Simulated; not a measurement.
# Stretching a chain: linear Y chain

Runs of a linear Y chain, by RPBE; each point is a run of its own.

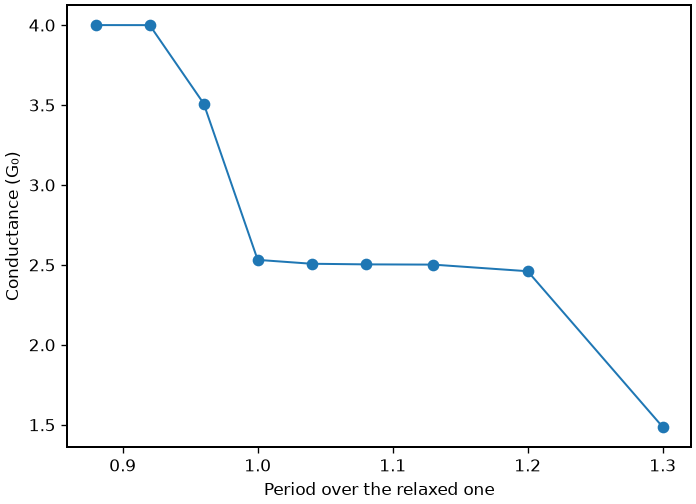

At the relaxed period the conductance is 2.53 G₀; squeezed to 0.88 of it the chain has 4.00 and drawn out to 1.30 it has 1.49. The sizes of the chain's magnetic moments add up to 0.0 μB a cell at 0.88 and 1.4 at 1.3. They change most between 0.96 and 1, from 0.6 to 1.7 μB, where the conductance goes from 3.51 to 2.53 G₀; runs started from other moments may change elsewhere. The atoms stay evenly spaced along the axis here, where a real chain might bend, pair up or break. The values count the open channels of a perfect chain, without contacts. Thermal smearing or an odd number of channels over both spins keeps some of them from being whole numbers.

```
Period over the relaxed one  Conductance (G₀)
                       0.88              4.00
                       0.92              4.00
                       0.96              3.51
                          1              2.53
                       1.04              2.51
                       1.08              2.50
                       1.13              2.50
                        1.2              2.46
                        1.3              1.49
```

Values given without a source come from calculations.

Wall times in the study that this comes from, which may hold more runs than are used here (SCF and transmission, RPBE, spin-polarised, Y, 1 atom, cutoff 420 eV), all on 4 threads of Arm Neoverse V2, shared host:

| k-mesh | wall time |
| --- | --- |
| 1×1×28 | 18 s |
| 1×1×27 | 17 s |
| 1×1×26 | 19 s |
| 1×1×25 | 17 s |
| 1×1×24 | 24 s |
| 1×1×23 | 23 s |
| 1×1×22 | 25 s |
| 1×1×21 | 19 s |
| 1×1×19 | 27 s |
